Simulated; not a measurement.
# Work function of CO/Be(0001)

A slab of CO/Be(0001) between vacuum on both sides (PBE, 8 × 8 k-points in the plane). The curve is the electrostatic potential energy of an electron, averaged over planes parallel to the surface; zero is the Fermi level.

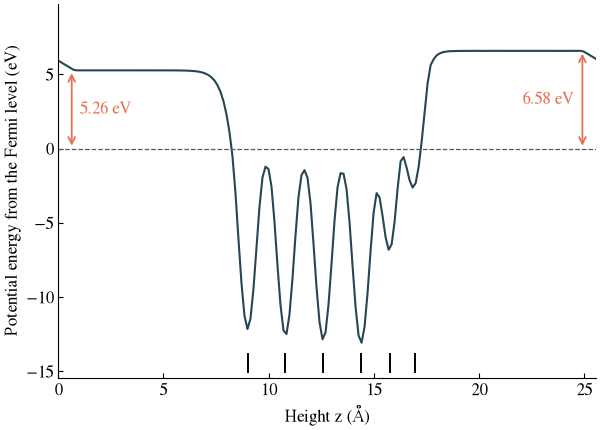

Away from the slab the potential is flat, and its height above the Fermi level is the work function: 6.58 eV on the upper face and 5.26 eV on the lower one. The difference of 1.32 eV is the step that the slab's dipole makes between its two sides. The kink at the cell's edge is the counter-step of the dipole correction. The ticks at the foot mark the six atomic layers, the adsorbate among them, 7.9 Å from the first to the last. There is one CO to 9.1 Å² of surface. CO sits on the upper face alone, in fcc hollows; whether it would rather sit elsewhere isn't told here. The lower face is bare. Near the atoms the curve depends on how their cores are smoothed; only its flat parts count here. With so few layers the work function can still change by about a tenth of an eV as the slab grows.

Values given without a source come from calculations.

Run time: 6 min on 4 threads of Arm Neoverse N1, shared host (relaxation of atoms and DOS, PBE, Be8CO, 20 atoms, k-mesh 8×8×1, cutoff 420 eV).
